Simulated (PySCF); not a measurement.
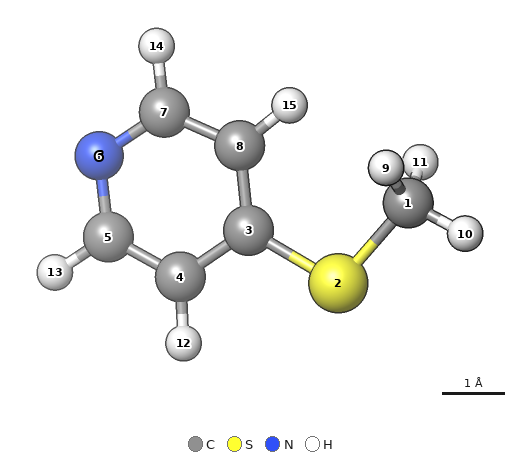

The structure (ball-and-stick view, seen at a tilt; atoms are numbered from 1 in the order of the input). Bond lengths as drawn: C–C 1.38 to 1.40 Å, C–H 1.08 to 1.09 Å, C–N 1.33 Å and C–S 1.74 to 1.79 Å.

## NMR shielding calculation, with input and output: C₆H₇NS

C₆H₇NS, SMILES CSc1ccncc1, computed with GIAO WP04/pcSseg-2 NMR shielding, non-relativistic, IEF-PCM chloroform (PySCF 2.14.0).

The geometry comes from this level: PBE0-D3(BJ)/def2-TZVP. Figures and captions count atoms from 1; the log counts them from 0 in places.

### Input
```
{"job": {"kind": "nmr", "xc": "WP04", "basis": "pcSseg-2", "pop": false, "solvent": "chloroform"}, "charge": 0, "multiplicity": 1}
C      2.692321     0.272386    -0.132429
S      1.635656    -1.155827    -0.361746
C      0.033057    -0.513409    -0.112059
C     -1.038926    -1.402890    -0.201021
C     -2.320685    -0.924959    -0.010716
N     -2.613190     0.346205     0.257277
C     -1.587501     1.182789     0.339687
C     -0.260453     0.817419     0.166754
H      2.591622     0.685742     0.871603
H      3.711111    -0.092768    -0.262088
H      2.496312     1.040757    -0.881033
H     -0.872480    -2.452392    -0.414394
H     -3.163630    -1.607343    -0.077083
H     -1.829797     2.219763     0.558036
H      0.513236     1.568199     0.251033
```

The first line tells a small driver script what to run in PySCF; the rest is the geometry in Å.

Run as:
```bash
OMP_NUM_THREADS=2 python <driver script> task.json out
```

### Output
```
coarse grid: 13544 points
cycle   1  E = -696.6508924901  dE =  1.122e+00  |g| = 6.503e-01  |ddm| = 2.936e+00
cycle   2  E = -696.5796755756  dE =  7.122e-02  |g| = 8.434e-01  |ddm| = 1.907e+00
cycle   3  E = -696.7437105028  dE = -1.640e-01  |g| = 2.104e-01  |ddm| = 1.247e+00
cycle   4  E = -696.7526529980  dE = -8.942e-03  |g| = 6.367e-02  |ddm| = 2.019e-01
cycle   5  E = -696.7535158695  dE = -8.629e-04  |g| = 2.626e-02  |ddm| = 6.811e-02
cycle   6  E = -696.7536750794  dE = -1.592e-04  |g| = 7.410e-03  |ddm| = 2.970e-02
cycle   7  E = -696.7536868023  dE = -1.172e-05  |g| = 1.957e-03  |ddm| = 6.482e-03
cycle   8  E = -696.7536877252  dE = -9.229e-07  |g| = 3.391e-04  |ddm| = 2.014e-03
final grid: 127592 points
cycle   9  E = -696.7749212440  dE = -2.183e-04  |g| = 9.108e-03  |ddm| = 1.207e-01
cycle  10  E = -696.7749074513  dE =  1.379e-05  |g| = 1.169e-02  |ddm| = 1.922e-02
cycle  11  E = -696.7749411022  dE = -3.365e-05  |g| = 1.409e-03  |ddm| = 1.180e-02
cycle  12  E = -696.7749414412  dE = -3.391e-07  |g| = 7.627e-04  |ddm| = 2.507e-03
cycle  13  E = -696.7749415431  dE = -1.019e-07  |g| = 3.157e-04  |ddm| = 6.598e-04
cycle  14  E = -696.7749415639  dE = -2.072e-08  |g| = 7.811e-05  |ddm| = 3.785e-04
cycle  15  E = -696.7749415652  dE = -1.332e-09  |g| = 2.851e-05  |ddm| = 7.963e-05
cycle  16  E = -696.7749415654  dE = -2.087e-10  |g| = 4.033e-06  |ddm| = 2.463e-05
```

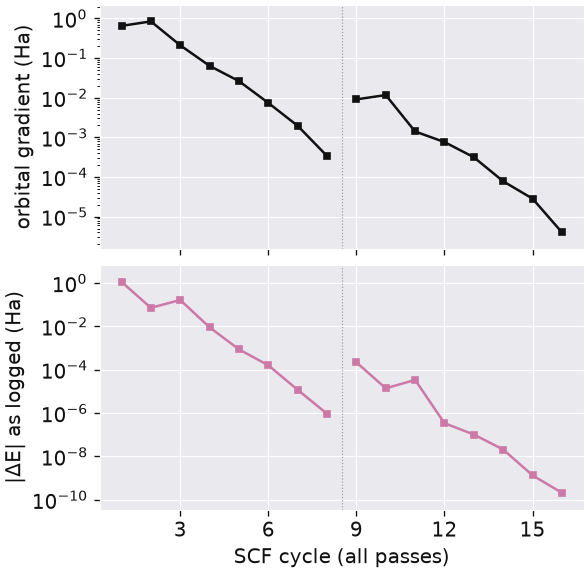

Convergence of the self-consistent field: orbital gradient and size of the energy change against the SCF cycle. The dotted line marks the change from a coarse to the final integration grid. The first 8 cycles use a coarse grid, the final grid takes over at cycle 9, and the field converges after 16 cycles in all.

```
converged SCF energy = -696.7749415654

GIAO shielding tensors (ppm)
atom      isotropic    diamagn.    paramagn.     s11        s22        s33       span
  0 C      154.941     244.051     -89.110    146.733    147.121    170.970     24.237
  1 S      414.295    1061.187    -646.892    257.972    340.919    643.994    386.022
  2 C        6.774     257.739    -250.965    -78.318    -45.540    144.180    222.498
  3 C       44.582     257.229    -212.647    -66.452     45.922    154.274    220.726
  4 C       15.636     251.051    -235.416    -95.921     11.284    131.543    227.464
  5 N      -77.425     319.682    -397.107   -342.264   -172.600    282.589    624.853
  6 C       13.814     253.464    -239.650    -99.778     10.258    130.961    230.739
  7 C       48.419     260.466    -212.047    -64.312     43.960    165.610    229.922
  8 H       29.299      31.496      -2.197     25.405     26.615     35.877     10.471
  9 H       29.611      27.925       1.686     24.716     27.230     36.887     12.171
 10 H       29.271      31.421      -2.150     25.355     26.549     35.910     10.554
 11 H       24.653      31.616      -6.963     21.230     22.384     30.344      9.114
 12 H       23.517      28.641      -5.124     19.795     23.166     27.589      7.794
 13 H       23.383      30.868      -7.485     19.564     22.705     27.880      8.316
 14 H       24.781      36.036     -11.256     20.820     22.097     31.425     10.605
```

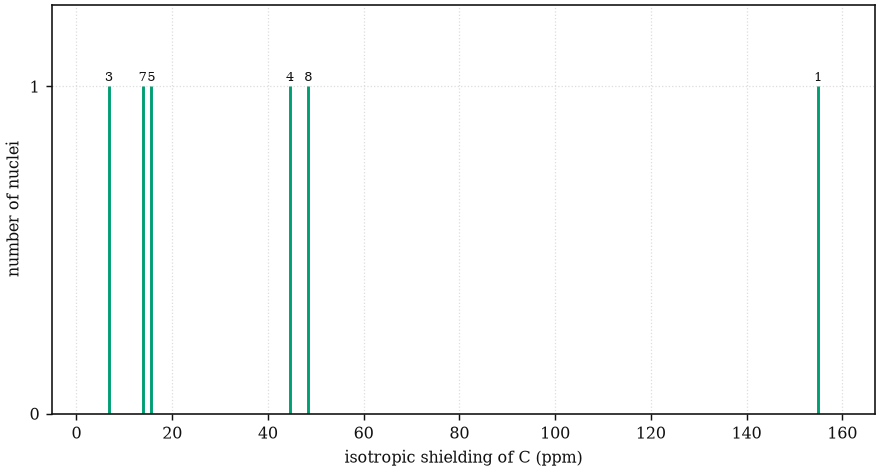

Isotropic shieldings of the carbon nuclei in this fixed geometry, labelled by atom number; shielding grows to the right, so chemical shift grows to the left. The least shielded is C3 (6.8 ppm), the most shielded C1 (154.9 ppm).

### Key numbers

| quantity | value |
| --- | --- |
| outcome | converged |
| total energy | −696.774942 hartree |
| HOMO | −7.73 eV |
| LUMO | −2.86 eV |
| dipole moment | 3.83 D |
| isotropic shielding, C | 6.8 to 154.9 ppm |
| isotropic shielding, S | 414.3 ppm |
| isotropic shielding, N | −77.4 ppm |
| isotropic shielding, H | 23.4 to 29.6 ppm |
| hardware | 2 CPU threads, shared host |
| wall time | 2.7 min (CPU time 5 min) |
| peak memory | 2.6 GiB |

Hardware used: 2 threads of Intel Xeon at 2.5 GHz. The machine was shared with other jobs.
